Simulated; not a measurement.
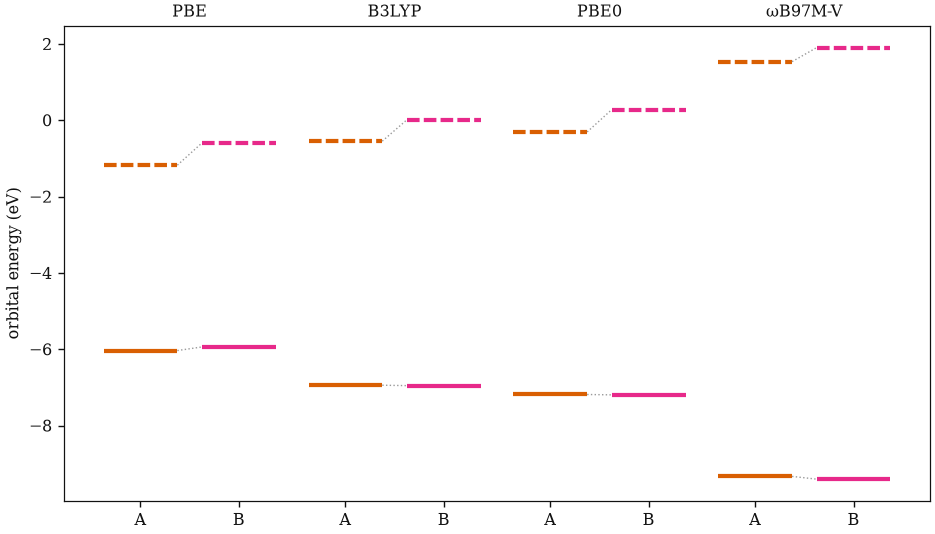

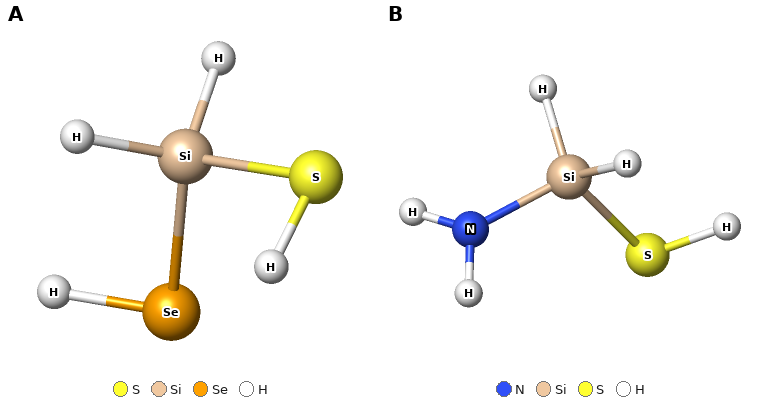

One change: A, SiH₄SeS (SMILES S[SiH2][SeH]), becomes B, SiNH₅S (SMILES N[SiH2]S). SeH on Si is replaced by NH₂. HOMO (solid) and LUMO (dashed) computed in def2-TZVPP at PBE0-D4/def2-TZVP geometries, both minima by their frequencies, gas phase. Empty levels above zero depend strongly on the basis.

What does the change do to HOMO and LUMO?

Answer. PBE: the HOMO rises by 0.09 eV, the LUMO rises by 0.58 eV, and the separation goes from 4.86 to 5.34 eV. B3LYP: the HOMO hardly moves, the LUMO rises by 0.56 eV, and the separation goes from 6.39 to 6.96 eV. PBE0: the HOMO hardly moves, the LUMO rises by 0.59 eV, and the separation goes from 6.88 to 7.47 eV. ωB97M-V: the HOMO falls by 0.07 eV, the LUMO rises by 0.37 eV, and the separation goes from 10.87 to 11.31 eV.

Do the functionals agree on the effect?

Answer. They agree on the larger shifts, and differ in sign only where the shift is under 0.1 eV; the HOMO shift lies between −0.07 and 0.09 eV and the LUMO shift between 0.37 and 0.59 eV, while the separations themselves differ by up to 6.0 eV between functionals.
